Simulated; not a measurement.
# Molecular dynamics of SnH3Cl3O (part 1 of 4)

System: SnH3Cl3O.
Method: RKS PBE/def2-SVP.

It belongs to a series of runs on one base structure; here: dynamics from the highest image of the converged band. Figures and captions count atoms from 1; the log counts them from 0 in places.

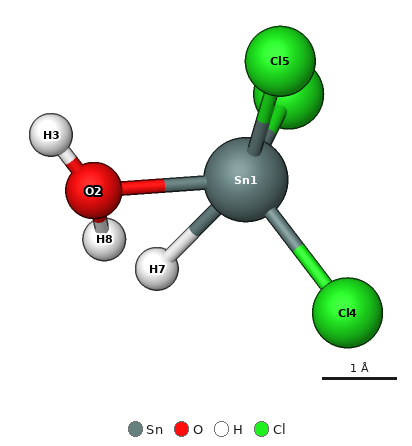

The starting structure (ball-and-stick view, seen at a tilt; atoms are numbered from 1 in the order of the input). Sticks mark near contacts.

Input file
```yaml
crystal:
  periodic: [false, false, false]
  atoms:
    - { symbol: Sn, position_ang: [0.122975, -0.208454, -0.054449] }
    - { symbol: O, position_ang: [0.107807, -0.21463, 2.090139] }
    - { symbol: H, position_ang: [-0.675363, -0.027404, 2.652851] }
    - { symbol: Cl, position_ang: [2.140265, 0.415252, -1.103227] }
    - { symbol: Cl, position_ang: [-1.199972, 1.751066, -0.203938] }
    - { symbol: Cl, position_ang: [-1.213437, -1.778507, -1.205027] }
    - { symbol: H, position_ang: [1.042575, -1.758003, 0.921544] }
    - { symbol: H, position_ang: [0.642148, -1.306721, 1.731609] }
basis:
  gaussian: { orbitals: def2-SVP }
hamiltonian:
  xc: pbe
md:
  timestep: 0.5
  n_steps: 200
  ensemble: nve
  temperature: 100.0
  initial_velocities: maxwell_boltzmann
  seed: 3182
```

Hardware: 4 threads of Intel Xeon (Granite Rapids), 32 GiB of memory available, shared host.

Launch command:
```bash
dft run input.yaml --threads 4 --pin off --max-ram 5120MiB --backend cpu --events-out ev --progress --plain --runs-dir out
```

What the program printed
```
Engine: dft, x86_64-unknown-linux-gnu
Functional definition: PBE
  parameter kappa = 0.804
  parameter beta = 0.06672455060314922
  exchange = pbe_x(kappa = kappa, mu = beta*pi^2/3)
  correlation = pbe_c(beta = beta)
1193 factors; their error is unknown
mean field evaluation 1: about -45460.2460 eV, gradient 5.5e1 eV
mean field evaluation 2: about -45392.0278 eV, gradient 1.7e2 eV
mean field evaluation 4: about -45465.3248 eV, gradient 1.8e1 eV
mean field evaluation 8: about -45466.1765 eV, gradient 2.1e-1 eV
mean field evaluation 16: about -45466.1282 eV, gradient 1.3e-4 eV
mean field -45466.12822396 eV, -1670.8493941820 hartree, gradient 4.9e-5 eV, S^2 0.000000; 0 other end points of the search recorded, 0 dependent functions left out
the calculation of the forces begins
reference -45466.12826132 eV, -1670.8493955551 hartree; 42, 42 occupied and 67, 67 virtual orbitals, 1193 factors
md step     0: t =     0.00 fs  T =   100.0 K  F+E_penalty+E_count = -45466.12822396 eV  E_kin = 0.077556 eV  conserved = -45466.05066796 eV  (27 SCF iters)
these checks for a lower state are left out or cut short: starts, cluster_reference, orbital_swaps, neighbouring_geometries, increment
1193 factors; their error is unknown
mean field -45466.12742478 eV, -1670.8493648126 hartree, gradient 6.6e-6 eV, S^2 0.000000; 0 other end points of the search recorded, 0 dependent functions left out
the calculation of the forces begins
reference -45466.12746210 eV, -1670.8493661842 hartree; 42, 42 occupied and 67, 67 virtual orbitals, 1193 factors
md step     1: t =     0.50 fs  T =    99.0 K  F+E_penalty+E_count = -45466.12742478 eV  E_kin = 0.076775 eV  conserved = -45466.05065018 eV  (31 SCF iters)
[... from here on the SCF iterations and repeated set-up lines of each step are left out, up to the last step ...]
md step     2: t =     1.00 fs  T =    96.3 K  F+E_penalty+E_count = -45466.12529898 eV  E_kin = 0.074701 eV  conserved = -45466.05059771 eV  (31 SCF iters)
md step     3: t =     1.50 fs  T =    93.0 K  F+E_penalty+E_count = -45466.12266728 eV  E_kin = 0.072133 eV  conserved = -45466.05053405 eV  (31 SCF iters)
md step     4: t =     2.00 fs  T =    90.3 K  F+E_penalty+E_count = -45466.12051554 eV  E_kin = 0.070025 eV  conserved = -45466.05049075 eV  (24 SCF iters)
md step     5: t =     2.50 fs  T =    89.0 K  F+E_penalty+E_count = -45466.11951195 eV  E_kin = 0.069022 eV  conserved = -45466.05048972 eV  (23 SCF iters)
md step     6: t =     3.00 fs  T =    89.2 K  F+E_penalty+E_count = -45466.11967505 eV  E_kin = 0.069146 eV  conserved = -45466.05052937 eV  (23 SCF iters)
md step     7: t =     3.50 fs  T =    90.0 K  F+E_penalty+E_count = -45466.12039686 eV  E_kin = 0.069811 eV  conserved = -45466.05058610 eV  (30 SCF iters)
md step     8: t =     4.00 fs  T =    90.5 K  F+E_penalty+E_count = -45466.12080118 eV  E_kin = 0.070172 eV  conserved = -45466.05062915 eV  (30 SCF iters)
md step     9: t =     4.50 fs  T =    89.7 K  F+E_penalty+E_count = -45466.12021349 eV  E_kin = 0.069575 eV  conserved = -45466.05063815 eV  (30 SCF iters)
md step    10: t =     5.00 fs  T =    87.5 K  F+E_penalty+E_count = -45466.11848003 eV  E_kin = 0.067869 eV  conserved = -45466.05061139 eV  (30 SCF iters)
md step    11: t =     5.50 fs  T =    84.4 K  F+E_penalty+E_count = -45466.11600383 eV  E_kin = 0.065441 eV  conserved = -45466.05056297 eV  (30 SCF iters)
md step    12: t =     6.00 fs  T =    81.3 K  F+E_penalty+E_count = -45466.11353189 eV  E_kin = 0.063018 eV  conserved = -45466.05051378 eV  (30 SCF iters)
md step    13: t =     6.50 fs  T =    79.1 K  F+E_penalty+E_count = -45466.11182736 eV  E_kin = 0.061344 eV  conserved = -45466.05048331 eV  (24 SCF iters)
md step    14: t =     7.00 fs  T =    78.5 K  F+E_penalty+E_count = -45466.11136497 eV  E_kin = 0.060882 eV  conserved = -45466.05048285 eV  (24 SCF iters)
md step    15: t =     7.50 fs  T =    79.5 K  F+E_penalty+E_count = -45466.11215171 eV  E_kin = 0.061639 eV  conserved = -45466.05051290 eV  (24 SCF iters)
md step    16: t =     8.00 fs  T =    81.4 K  F+E_penalty+E_count = -45466.11371907 eV  E_kin = 0.063156 eV  conserved = -45466.05056269 eV  (31 SCF iters)
md step    17: t =     8.50 fs  T =    83.4 K  F+E_penalty+E_count = -45466.11529205 eV  E_kin = 0.064678 eV  conserved = -45466.05061380 eV  (30 SCF iters)
md step    18: t =     9.00 fs  T =    84.4 K  F+E_penalty+E_count = -45466.11608860 eV  E_kin = 0.065445 eV  conserved = -45466.05064348 eV  (30 SCF iters)
md step    19: t =     9.50 fs  T =    83.8 K  F+E_penalty+E_count = -45466.11566540 eV  E_kin = 0.065030 eV  conserved = -45466.05063589 eV  (29 SCF iters)
md step    20: t =    10.00 fs  T =    82.0 K  F+E_penalty+E_count = -45466.11416306 eV  E_kin = 0.063573 eV  conserved = -45466.05058980 eV  (29 SCF iters)
md step    21: t =    10.50 fs  T =    79.7 K  F+E_penalty+E_count = -45466.11231621 eV  E_kin = 0.061793 eV  conserved = -45466.05052322 eV  (29 SCF iters)
md step    22: t =    11.00 fs  T =    78.3 K  F+E_penalty+E_count = -45466.11116988 eV  E_kin = 0.060703 eV  conserved = -45466.05046676 eV  (29 SCF iters)
md step    23: t =    11.50 fs  T =    78.9 K  F+E_penalty+E_count = -45466.11160974 eV  E_kin = 0.061163 eV  conserved = -45466.05044702 eV  (29 SCF iters)
md step    24: t =    12.00 fs  T =    81.9 K  F+E_penalty+E_count = -45466.11395879 eV  E_kin = 0.063489 eV  conserved = -45466.05047007 eV  (29 SCF iters)
md step    25: t =    12.50 fs  T =    86.9 K  F+E_penalty+E_count = -45466.11788592 eV  E_kin = 0.067368 eV  conserved = -45466.05051761 eV  (29 SCF iters)
md step    26: t =    13.00 fs  T =    93.0 K  F+E_penalty+E_count = -45466.12268261 eV  E_kin = 0.072124 eV  conserved = -45466.05055901 eV  (29 SCF iters)
md step    27: t =    13.50 fs  T =    99.5 K  F+E_penalty+E_count = -45466.12772982 eV  E_kin = 0.077160 eV  conserved = -45466.05056953 eV  (29 SCF iters)
md step    28: t =    14.00 fs  T =   106.2 K  F+E_penalty+E_count = -45466.13288114 eV  E_kin = 0.082339 eV  conserved = -45466.05054223 eV  (29 SCF iters)
md step    29: t =    14.50 fs  T =   113.6 K  F+E_penalty+E_count = -45466.13857807 eV  E_kin = 0.088090 eV  conserved = -45466.05048808 eV  (29 SCF iters)
md step    30: t =    15.00 fs  T =   122.8 K  F+E_penalty+E_count = -45466.14568705 eV  E_kin = 0.095259 eV  conserved = -45466.05042819 eV  (29 SCF iters)
md step    31: t =    15.50 fs  T =   135.1 K  F+E_penalty+E_count = -45466.15517346 eV  E_kin = 0.104790 eV  conserved = -45466.05038371 eV  (29 SCF iters)
md step    32: t =    16.00 fs  T =   151.4 K  F+E_penalty+E_count = -45466.16776426 eV  E_kin = 0.117395 eV  conserved = -45466.05036935 eV  (29 SCF iters)
md step    33: t =    16.50 fs  T =   171.9 K  F+E_penalty+E_count = -45466.18371407 eV  E_kin = 0.133325 eV  conserved = -45466.05038899 eV  (30 SCF iters)
md step    34: t =    17.00 fs  T =   196.4 K  F+E_penalty+E_count = -45466.20274152 eV  E_kin = 0.152306 eV  conserved = -45466.05043515 eV  (30 SCF iters)
md step    35: t =    17.50 fs  T =   223.9 K  F+E_penalty+E_count = -45466.22415023 eV  E_kin = 0.173659 eV  conserved = -45466.05049077 eV  (30 SCF iters)
md step    36: t =    18.00 fs  T =   253.5 K  F+E_penalty+E_count = -45466.24710295 eV  E_kin = 0.196569 eV  conserved = -45466.05053382 eV  (29 SCF iters)
md step    37: t =    18.50 fs  T =   284.2 K  F+E_penalty+E_count = -45466.27096639 eV  E_kin = 0.220420 eV  conserved = -45466.05054613 eV  (28 SCF iters)
md step    38: t =    19.00 fs  T =   316.0 K  F+E_penalty+E_count = -45466.29559031 eV  E_kin = 0.245067 eV  conserved = -45466.05052340 eV  (28 SCF iters)
md step    39: t =    19.50 fs  T =   349.3 K  F+E_penalty+E_count = -45466.32136938 eV  E_kin = 0.270889 eV  conserved = -45466.05048052 eV  (28 SCF iters)
md step    40: t =    20.00 fs  T =   385.0 K  F+E_penalty+E_count = -45466.34900589 eV  E_kin = 0.298558 eV  conserved = -45466.05044765 eV  (28 SCF iters)
md step    41: t =    20.50 fs  T =   423.7 K  F+E_penalty+E_count = -45466.37904911 eV  E_kin = 0.328595 eV  conserved = -45466.05045427 eV  (28 SCF iters)
md step    42: t =    21.00 fs  T =   465.4 K  F+E_penalty+E_count = -45466.41145824 eV  E_kin = 0.360949 eV  conserved = -45466.05050945 eV  (28 SCF iters)
md step    43: t =    21.50 fs  T =   509.1 K  F+E_penalty+E_count = -45466.44546965 eV  E_kin = 0.394875 eV  conserved = -45466.05059460 eV  (28 SCF iters)
md step    44: t =    22.00 fs  T =   553.4 K  F+E_penalty+E_count = -45466.47987114 eV  E_kin = 0.429195 eV  conserved = -45466.05067572 eV  (28 SCF iters)
md step    45: t =    22.50 fs  T =   596.7 K  F+E_penalty+E_count = -45466.51351524 eV  E_kin = 0.462792 eV  conserved = -45466.05072285 eV  (28 SCF iters)
md step    46: t =    23.00 fs  T =   638.3 K  F+E_penalty+E_count = -45466.54576865 eV  E_kin = 0.495042 eV  conserved = -45466.05072618 eV  (28 SCF iters)
md step    47: t =    23.50 fs  T =   678.2 K  F+E_penalty+E_count = -45466.57666375 eV  E_kin = 0.525967 eV  conserved = -45466.05069712 eV  (28 SCF iters)
md step    48: t =    24.00 fs  T =   717.0 K  F+E_penalty+E_count = -45466.60672604 eV  E_kin = 0.556068 eV  conserved = -45466.05065814 eV  (28 SCF iters)
md step    49: t =    24.50 fs  T =   755.6 K  F+E_penalty+E_count = -45466.63662059 eV  E_kin = 0.585989 eV  conserved = -45466.05063135 eV  (28 SCF iters)
md step    50: t =    25.00 fs  T =   794.5 K  F+E_penalty+E_count = -45466.66680310 eV  E_kin = 0.616174 eV  conserved = -45466.05062932 eV  (28 SCF iters)
md step    51: t =    25.50 fs  T =   833.8 K  F+E_penalty+E_count = -45466.69731126 eV  E_kin = 0.646658 eV  conserved = -45466.05065358 eV  (28 SCF iters)
md step    52: t =    26.00 fs  T =   873.0 K  F+E_penalty+E_count = -45466.72773437 eV  E_kin = 0.677038 eV  conserved = -45466.05069660 eV  (28 SCF iters)
md step    53: t =    26.50 fs  T =   911.1 K  F+E_penalty+E_count = -45466.75733335 eV  E_kin = 0.706588 eV  conserved = -45466.05074513 eV  (28 SCF iters)
md step    54: t =    27.00 fs  T =   947.0 K  F+E_penalty+E_count = -45466.78525437 eV  E_kin = 0.734470 eV  conserved = -45466.05078388 eV  (28 SCF iters)
md step    55: t =    27.50 fs  T =   979.9 K  F+E_penalty+E_count = -45466.81077164 eV  E_kin = 0.759971 eV  conserved = -45466.05080103 eV  (28 SCF iters)
md step    56: t =    28.00 fs  T =  1009.2 K  F+E_penalty+E_count = -45466.83348196 eV  E_kin = 0.782689 eV  conserved = -45466.05079289 eV  (28 SCF iters)
md step    57: t =    28.50 fs  T =  1034.9 K  F+E_penalty+E_count = -45466.85337261 eV  E_kin = 0.802605 eV  conserved = -45466.05076752 eV  (28 SCF iters)
md step    58: t =    29.00 fs  T =  1057.3 K  F+E_penalty+E_count = -45466.87071300 eV  E_kin = 0.819970 eV  conserved = -45466.05074305 eV  (28 SCF iters)
md step    59: t =    29.50 fs  T =  1076.7 K  F+E_penalty+E_count = -45466.88580233 eV  E_kin = 0.835066 eV  conserved = -45466.05073629 eV  (29 SCF iters)
md step    60: t =    30.00 fs  T =  1093.4 K  F+E_penalty+E_count = -45466.89871644 eV  E_kin = 0.847961 eV  conserved = -45466.05075539 eV  (28 SCF iters)
md step    61: t =    30.50 fs  T =  1106.8 K  F+E_penalty+E_count = -45466.90920186 eV  E_kin = 0.858410 eV  conserved = -45466.05079172 eV  (28 SCF iters)
md step    62: t =    31.00 fs  T =  1116.6 K  F+E_penalty+E_count = -45466.91679551 eV  E_kin = 0.865969 eV  conserved = -45466.05082694 eV  (28 SCF iters)
md step    63: t =    31.50 fs  T =  1122.1 K  F+E_penalty+E_count = -45466.92108140 eV  E_kin = 0.870237 eV  conserved = -45466.05084469 eV  (28 SCF iters)
md step    64: t =    32.00 fs  T =  1123.2 K  F+E_penalty+E_count = -45466.92192413 eV  E_kin = 0.871087 eV  conserved = -45466.05083726 eV  (28 SCF iters)
md step    65: t =    32.50 fs  T =  1120.2 K  F+E_penalty+E_count = -45466.91957163 eV  E_kin = 0.868765 eV  conserved = -45466.05080661 eV  (28 SCF iters)
md step    66: t =    33.00 fs  T =  1113.8 K  F+E_penalty+E_count = -45466.91461517 eV  E_kin = 0.863854 eV  conserved = -45466.05076090 eV  (28 SCF iters)
md step    67: t =    33.50 fs  T =  1105.2 K  F+E_penalty+E_count = -45466.90785815 eV  E_kin = 0.857147 eV  conserved = -45466.05071094 eV  (28 SCF iters)
md step    68: t =    34.00 fs  T =  1095.3 K  F+E_penalty+E_count = -45466.90014355 eV  E_kin = 0.849475 eV  conserved = -45466.05066809 eV  (28 SCF iters)
md step    69: t =    34.50 fs  T =  1085.1 K  F+E_penalty+E_count = -45466.89217303 eV  E_kin = 0.841531 eV  conserved = -45466.05064219 eV  (28 SCF iters)
md step    70: t =    35.00 fs  T =  1075.0 K  F+E_penalty+E_count = -45466.88435386 eV  E_kin = 0.833715 eV  conserved = -45466.05063856 eV  (28 SCF iters)
md step    71: t =    35.50 fs  T =  1065.1 K  F+E_penalty+E_count = -45466.87672447 eV  E_kin = 0.826070 eV  conserved = -45466.05065434 eV  (29 SCF iters)
md step    72: t =    36.00 fs  T =  1055.2 K  F+E_penalty+E_count = -45466.86901092 eV  E_kin = 0.818334 eV  conserved = -45466.05067664 eV  (29 SCF iters)
md step    73: t =    36.50 fs  T =  1044.6 K  F+E_penalty+E_count = -45466.86083354 eV  E_kin = 0.810147 eV  conserved = -45466.05068647 eV  (29 SCF iters)
md step    74: t =    37.00 fs  T =  1033.2 K  F+E_penalty+E_count = -45466.85201235 eV  E_kin = 0.801347 eV  conserved = -45466.05066534 eV  (29 SCF iters)
md step    75: t =    37.50 fs  T =  1021.5 K  F+E_penalty+E_count = -45466.84285277 eV  E_kin = 0.792246 eV  conserved = -45466.05060652 eV  (29 SCF iters)
md step    76: t =    38.00 fs  T =  1010.5 K  F+E_penalty+E_count = -45466.83424669 eV  E_kin = 0.783724 eV  conserved = -45466.05052258 eV  (29 SCF iters)
md step    77: t =    38.50 fs  T =  1001.9 K  F+E_penalty+E_count = -45466.82747272 eV  E_kin = 0.777028 eV  conserved = -45466.05044435 eV  (29 SCF iters)
md step    78: t =    39.00 fs  T =   997.1 K  F+E_penalty+E_count = -45466.82372131 eV  E_kin = 0.773314 eV  conserved = -45466.05040726 eV  (29 SCF iters)
md step    79: t =    39.50 fs  T =   996.9 K  F+E_penalty+E_count = -45466.82355450 eV  E_kin = 0.773123 eV  conserved = -45466.05043180 eV  (28 SCF iters)
md step    80: t =    40.00 fs  T =  1000.7 K  F+E_penalty+E_count = -45466.82659759 eV  E_kin = 0.776087 eV  conserved = -45466.05051052 eV  (28 SCF iters)
md step    81: t =    40.50 fs  T =  1007.1 K  F+E_penalty+E_count = -45466.83165737 eV  E_kin = 0.781046 eV  conserved = -45466.05061137 eV  (28 SCF iters)
md step    82: t =    41.00 fs  T =  1014.1 K  F+E_penalty+E_count = -45466.83721462 eV  E_kin = 0.786520 eV  conserved = -45466.05069458 eV  (28 SCF iters)
md step    83: t =    41.50 fs  T =  1020.3 K  F+E_penalty+E_count = -45466.84202824 eV  E_kin = 0.791294 eV  conserved = -45466.05073376 eV  (28 SCF iters)
md step    84: t =    42.00 fs  T =  1024.8 K  F+E_penalty+E_count = -45466.84554765 eV  E_kin = 0.794823 eV  conserved = -45466.05072468 eV  (28 SCF iters)
md step    85: t =    42.50 fs  T =  1028.0 K  F+E_penalty+E_count = -45466.84797884 eV  E_kin = 0.797295 eV  conserved = -45466.05068356 eV  (28 SCF iters)
md step    86: t =    43.00 fs  T =  1030.7 K  F+E_penalty+E_count = -45466.85003245 eV  E_kin = 0.799397 eV  conserved = -45466.05063583 eV  (28 SCF iters)
md step    87: t =    43.50 fs  T =  1034.0 K  F+E_penalty+E_count = -45466.85251438 eV  E_kin = 0.801909 eV  conserved = -45466.05060561 eV  (28 SCF iters)
md step    88: t =    44.00 fs  T =  1038.4 K  F+E_penalty+E_count = -45466.85593512 eV  E_kin = 0.805328 eV  conserved = -45466.05060723 eV  (28 SCF iters)
md step    89: t =    44.50 fs  T =  1043.9 K  F+E_penalty+E_count = -45466.86027233 eV  E_kin = 0.809631 eV  conserved = -45466.05064161 eV  (27 SCF iters)
md step    90: t =    45.00 fs  T =  1049.9 K  F+E_penalty+E_count = -45466.86494871 eV  E_kin = 0.814252 eV  conserved = -45466.05069694 eV  (28 SCF iters)
md step    91: t =    45.50 fs  T =  1055.1 K  F+E_penalty+E_count = -45466.86901495 eV  E_kin = 0.818262 eV  conserved = -45466.05075314 eV  (27 SCF iters)
md step    92: t =    46.00 fs  T =  1058.2 K  F+E_penalty+E_count = -45466.87146785 eV  E_kin = 0.820679 eV  conserved = -45466.05078881 eV  (27 SCF iters)
md step    93: t =    46.50 fs  T =  1058.3 K  F+E_penalty+E_count = -45466.87159447 eV  E_kin = 0.820806 eV  conserved = -45466.05078833 eV  (27 SCF iters)
md step    94: t =    47.00 fs  T =  1055.3 K  F+E_penalty+E_count = -45466.86922139 eV  E_kin = 0.818472 eV  conserved = -45466.05074925 eV  (27 SCF iters)
md step    95: t =    47.50 fs  T =  1049.7 K  F+E_penalty+E_count = -45466.86476402 eV  E_kin = 0.814079 eV  conserved = -45466.05068483 eV  (27 SCF iters)
md step    96: t =    48.00 fs  T =  1042.4 K  F+E_penalty+E_count = -45466.85903788 eV  E_kin = 0.808418 eV  conserved = -45466.05062020 eV  (27 SCF iters)
md step    97: t =    48.50 fs  T =  1034.5 K  F+E_penalty+E_count = -45466.85289537 eV  E_kin = 0.802315 eV  conserved = -45466.05058075 eV  (27 SCF iters)
md step    98: t =    49.00 fs  T =  1026.7 K  F+E_penalty+E_count = -45466.84686042 eV  E_kin = 0.796282 eV  conserved = -45466.05057796 eV  (28 SCF iters)
md step    99: t =    49.50 fs  T =  1019.1 K  F+E_penalty+E_count = -45466.84096567 eV  E_kin = 0.790363 eV  conserved = -45466.05060237 eV  (28 SCF iters)
md step   100: t =    50.00 fs  T =  1011.2 K  F+E_penalty+E_count = -45466.83489038 eV  E_kin = 0.784260 eV  conserved = -45466.05062990 eV  (28 SCF iters)
md step   101: t =    50.50 fs  T =  1002.7 K  F+E_penalty+E_count = -45466.82830635 eV  E_kin = 0.777669 eV  conserved = -45466.05063730 eV  (28 SCF iters)
md step   102: t =    51.00 fs  T =   993.6 K  F+E_penalty+E_count = -45466.82120849 eV  E_kin = 0.770593 eV  conserved = -45466.05061536 eV  (28 SCF iters)
md step   103: t =    51.50 fs  T =   984.4 K  F+E_penalty+E_count = -45466.81403705 eV  E_kin = 0.763465 eV  conserved = -45466.05057177 eV  (28 SCF iters)
md step   104: t =    52.00 fs  T =   976.1 K  F+E_penalty+E_count = -45466.80755005 eV  E_kin = 0.757026 eV  conserved = -45466.05052397 eV  (28 SCF iters)
md step   105: t =    52.50 fs  T =   969.7 K  F+E_penalty+E_count = -45466.80254732 eV  E_kin = 0.752058 eV  conserved = -45466.05048956 eV  (29 SCF iters)
md step   106: t =    53.00 fs  T =   965.9 K  F+E_penalty+E_count = -45466.79959191 eV  E_kin = 0.749112 eV  conserved = -45466.05047982 eV  (26 SCF iters)
md step   107: t =    53.50 fs  T =   964.9 K  F+E_penalty+E_count = -45466.79883180 eV  E_kin = 0.748334 eV  conserved = -45466.05049767 eV  (26 SCF iters)
```

Time and hardware: the PBE/def2-SVP dynamics run behind this (8 atoms in its input) took 2 min of wall time on 4 threads of Intel Xeon 6975P-C (Granite Rapids). The machine was shared, and the program was a development build.
